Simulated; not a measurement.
## Electronic structure of CH6INSi (SMILES C[SiH](N)I) in real space

The calculation's input:

```
crystal:
  periodic: [false, false, false]
  atoms:
    - {symbol: C, position_ang: [-0.715462, 1.218705, -0.042764]}
    - {symbol: Si, position_ang: [-0.068538, -0.487048, -0.380156]}
    - {symbol: N, position_ang: [1.480894, -0.676783, 0.312877]}
    - {symbol: I, position_ang: [-1.760107, -2.081653, 0.489365]}
    - {symbol: H, position_ang: [-0.798489, 1.393372, 1.032523]}
    - {symbol: H, position_ang: [-0.040633, 1.965685, -0.468364]}
    - {symbol: H, position_ang: [-1.707284, 1.345046, -0.480043]}
    - {symbol: H, position_ang: [0.045015, -0.812446, -1.820122]}
    - {symbol: H, position_ang: [2.023477, -1.494593, 0.081551]}
    - {symbol: H, position_ang: [1.624226, -0.421583, 1.278134]}
basis:
  gaussian: {orbitals: def2-TZVPP}
hamiltonian: {xc: pbe0, dispersion: d4}
output: {orbitals: {seedname: orbitals}}
```

Run with:

```sh
dft run in.yaml --threads 4 --pin off --events-out ev --progress --plain --max-ram 10444MiB
```

Geometry: PBE0-D4/def2-TZVP; core potentials replace the inner electrons of I.

Theory: RKS PBE0-D4/def2-TZVPP.

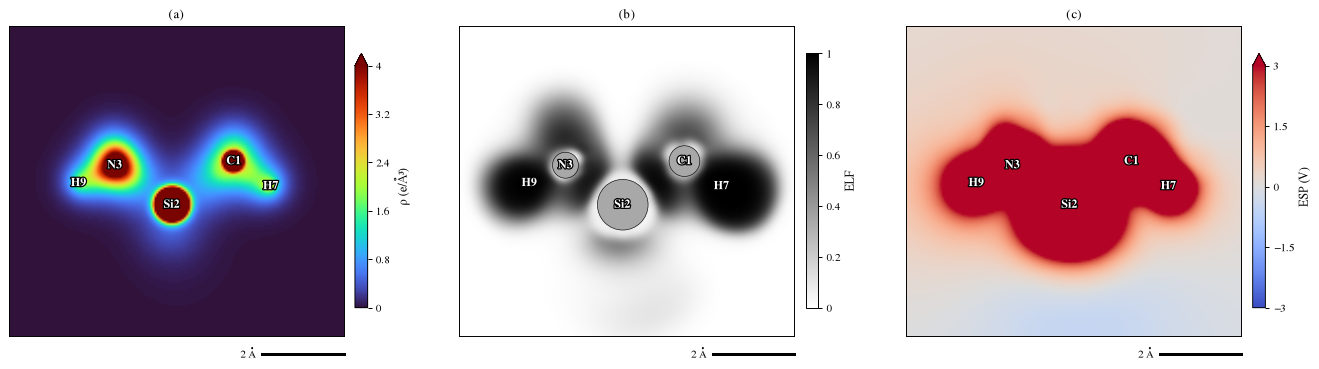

Figure 1. (a) electron density; (b) electron localisation function; (c) electrostatic potential on the plane of atoms C1, Si2 and N3. Grey discs cover the atomic cores in the ELF map.

### Read the bonding off the picture.

- Atoms in the plane: C, Si, N and H.
- Si–N (1.71 Å): ρ is about 1.2 e/Å³ halfway; the ELF peaks at about 0.90 between the atoms, as expected for a polar covalent bond.
- C–Si (1.86 Å): ρ at the midpoint is about 1 e/Å³; the ELF peaks at about 0.95 between the atoms; a shared electron pair.
- N–H (1.01 Å): ρ is about 2.9 e/Å³ halfway; the ELF climbs to about 1 towards the hydrogen, as it does in any bond to H (an ordinary covalent bond to hydrogen).
- C–H (1.09 Å): ρ at the midpoint is about 2 e/Å³; the ELF climbs to about 1 towards the hydrogen; a covalent bond by its length.
- In this plane, outside the dense part of the molecule, the potential is most negative (−0.5 V) near I4, which lies off the plane.

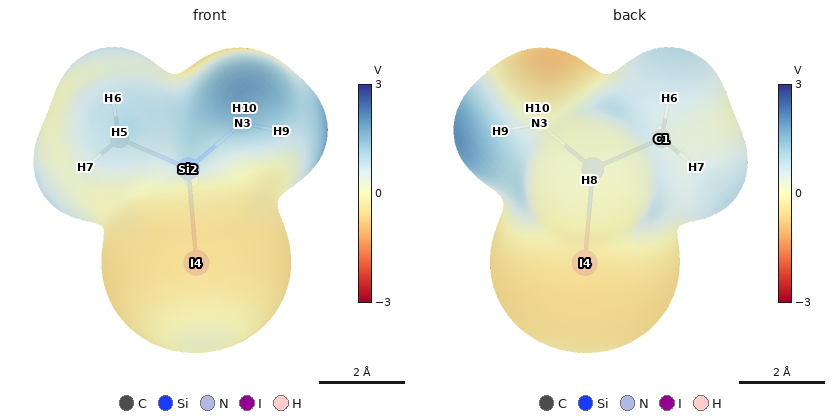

Figure 2. The molecular electrostatic potential painted on the density surface at 0.002 e/bohr³, seen from the front and from behind; red is negative and blue positive.

### Where is the surface potential most negative and most positive?

The most negative region (about −0.9 V) lies over N3, the most positive (about +2.0 V) over H9 and H10. I4 shows a σ-hole: about +0.2 V at the tip opposite its bond, against about −0.6 V on its flanks.

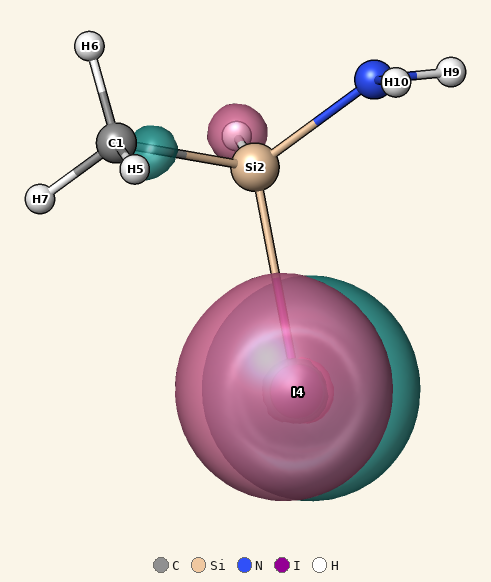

Figure 3. The HOMO−1 at ±0.15 Å⁻³ᐟ² (teal and pink are the two phases), seen at a tilt.

### Where does this orbital lie, and at what energy?

It lies mainly on I4 (about 90 %); largely a lone pair of I4. Its energy is −7.28 eV.

Timing: the PBE0-D4/def2-TZVPP single point behind this (10 atoms in its input) took 2.4 s (wall time) on 4 threads of Intel Xeon 6975P-C. The host was shared, so the time is rough. The program was a development build.
